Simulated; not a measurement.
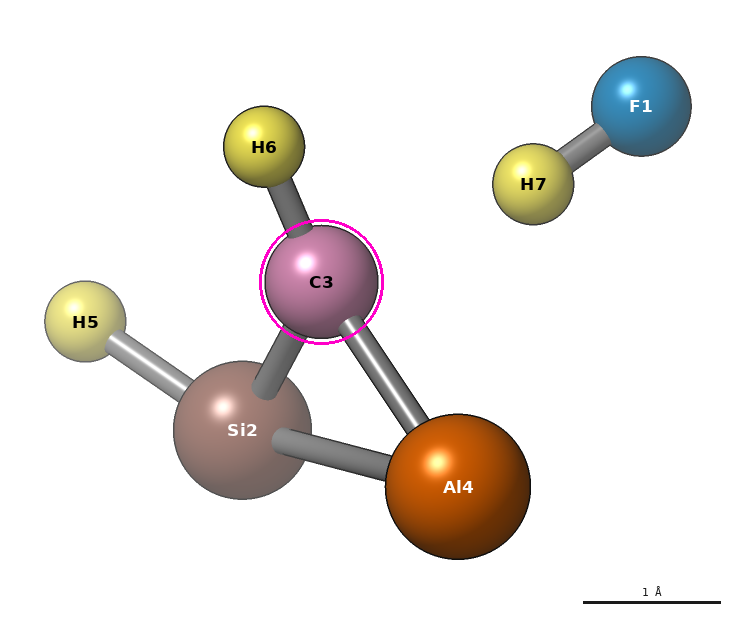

Orthographic view. Distant atoms are faded towards the background colour. State: charge −1, singlet. The geometry was computed by an optimisation with PBE-D4/def2-SVPD. No frequency run is at hand to confirm it as a minimum.

Which atoms are bonded to the circled atom?

Answer. The circled atom is C3; it is bonded to Si2, Al4, H6.

Of Si2 and C3, which is nearer the viewer?

Answer. C3; the bond to Si2 points away from the viewer, so it looks shorter than its 1.81 Å.

Which atom is nearest the viewer?

Answer. Al4, 1.3 Å in front of the mean position.

Which atom is farthest from the viewer?

Answer. H5, 1.5 Å behind the mean position.

Run time: the run behind this (7 atoms in its input) took 76 s (wall time) on 2 threads of Arm Neoverse V2. The host was shared, so the time is rough. The program was a development build.
